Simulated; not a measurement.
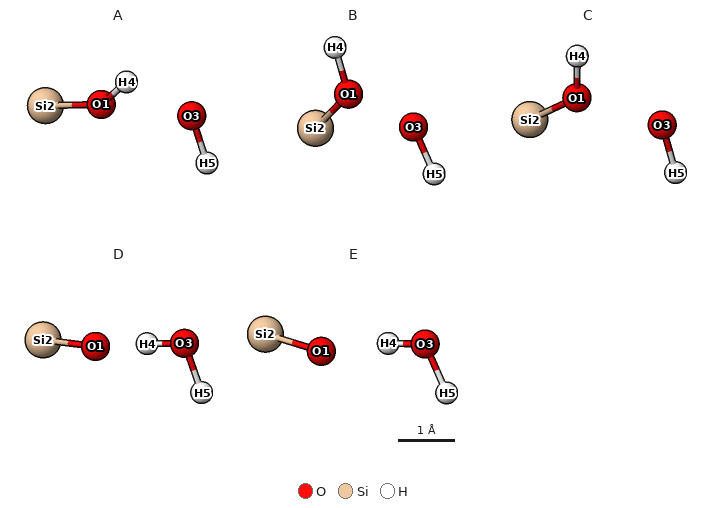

5 geometries from one relaxation of SiH$_{2}$O$_{2}$, in shuffled order. A ball-and-stick model, seen from a free direction.

Level of theory: RKS PBE-D4/def2-SVP. (force threshold 0.03 eV/Å; at most 250 steps)

Put them in the order of the run, from the start to the converged end.

B, C, A, D, E. They are steps 0, 3, 6, 9, 22, at +552.3 kJ/mol, +363.5 kJ/mol, +279.0 kJ/mol, +46.0 kJ/mol relative to the last. Over 17 accepted moves (22 points after the start) the energy falls by 552.3 kJ/mol. Largest force component: 6.6 eV/Å at the start, 0.014 eV/Å at the end. The line search rejected the trial steps at points 10, 16, 17, 19, 21 of the run, counted from 0. The forces were under the threshold at step 15 (counted from 0), but the run went on from there. The atom that moves furthest after the best rigid fit is H4 (1.44 Å). Largest moves by element: H 1.44 Å, Si 1.27 Å, O 0.97 Å. Near-neighbour distances that change, for instance: O1–O3 1.617 → 2.892 Å, O3–H4 2.090 → 0.982 Å, O1–H4 0.970 → 1.914 Å, O1–Si2 1.512 → 1.546 Å. New bonds form: O3–H4 (2.09 → 0.98 Å). Bonds break: O1–H4 (0.97 → 1.91 Å). The run took 15 s on 2 threads of Arm Neoverse V1, on a shared host.
